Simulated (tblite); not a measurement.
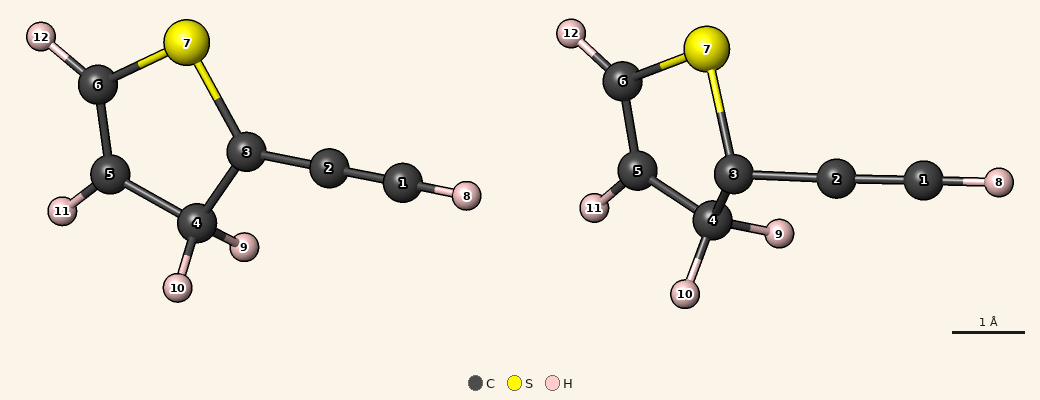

Two geometries of C₆H₅S (multiplicity 2), drawn at one scale. One is the start of a relaxation, the other its converged end. A ball-and-stick model, seen at a tilt.

Level of theory: tblite 0.8.0, GFN2-xTB geometry optimisation, gas phase. 

> Which of the two is the end point?

The left one is the relaxed one. The largest move after the best rigid fit is that of C3, 0.85 Å. Largest moves by element: C 0.85 Å, H 0.64 Å, S 0.15 Å. Near-neighbour distances that change, for instance: C3–S7 1.847 → 1.742 Å, C2–C3 1.451 → 1.366 Å, C6–S7 1.821 → 1.748 Å, C5–H11 1.122 → 1.077 Å. Among the angles between lasting bonds that change: C2–C3–C4 107.8° → 125.0°, C2–C3–S7 106.3° → 122.3°, C4–C3–S7 98.2° → 112.7°. The energy falls by 30.5 kcal/mol in 62 geometry steps. The run took 0.34 s on 1 thread of Arm Neoverse V1 (shared host).
